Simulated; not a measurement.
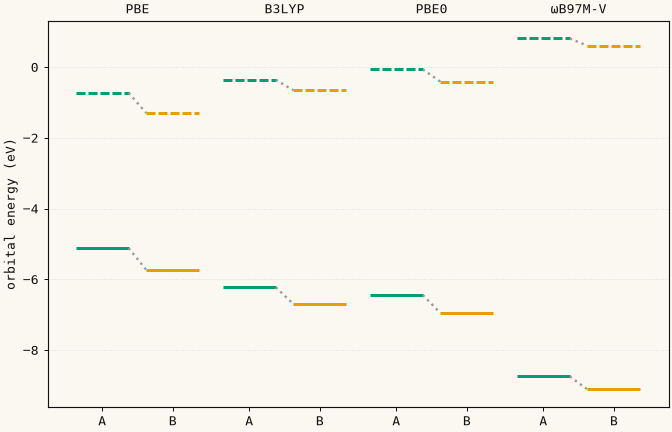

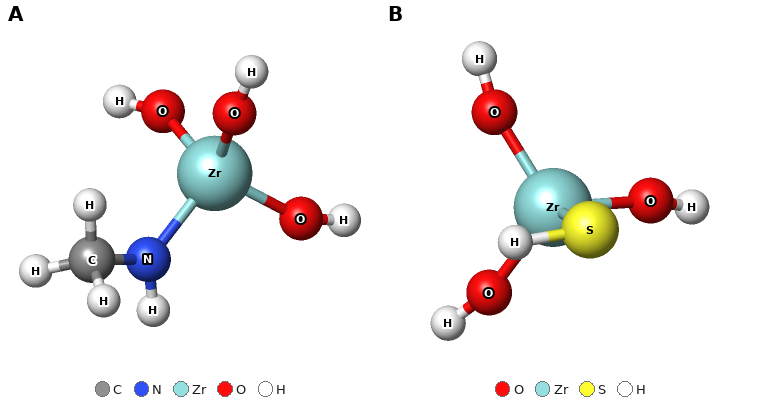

One change: A, CH₇NO₃Zr (SMILES C[NH][Zr]([OH])([OH])[OH]), becomes B, ZrH₄SO₃ (SMILES [OH][Zr]([OH])([OH])[SH]). CH₄N (bound through N) on Zr is replaced by SH. HOMO (solid) and LUMO (dashed) computed in def2-TZVPP at PBE0-D4/def2-TZVP geometries, both minima by their frequencies, gas phase. Empty levels above zero depend strongly on the basis.

Q: What does the change do to HOMO and LUMO?

A: PBE: the HOMO falls by 0.62 eV, the LUMO falls by 0.57 eV, and the separation goes from 4.39 to 4.43 eV. B3LYP: the HOMO falls by 0.47 eV, the LUMO falls by 0.30 eV, and the separation goes from 5.87 to 6.04 eV. PBE0: the HOMO falls by 0.51 eV, the LUMO falls by 0.35 eV, and the separation goes from 6.38 to 6.54 eV. ωB97M-V: the HOMO falls by 0.37 eV, the LUMO falls by 0.21 eV, and the separation goes from 9.56 to 9.72 eV.

Q: Do the functionals agree on the effect?

A: They agree on the direction for both levels; the HOMO shift lies between −0.62 and −0.37 eV and the LUMO shift between −0.57 and −0.21 eV, while the separations themselves differ by up to 5.3 eV between functionals.

Note: core potentials past krypton; one conformer of each flexible molecule.
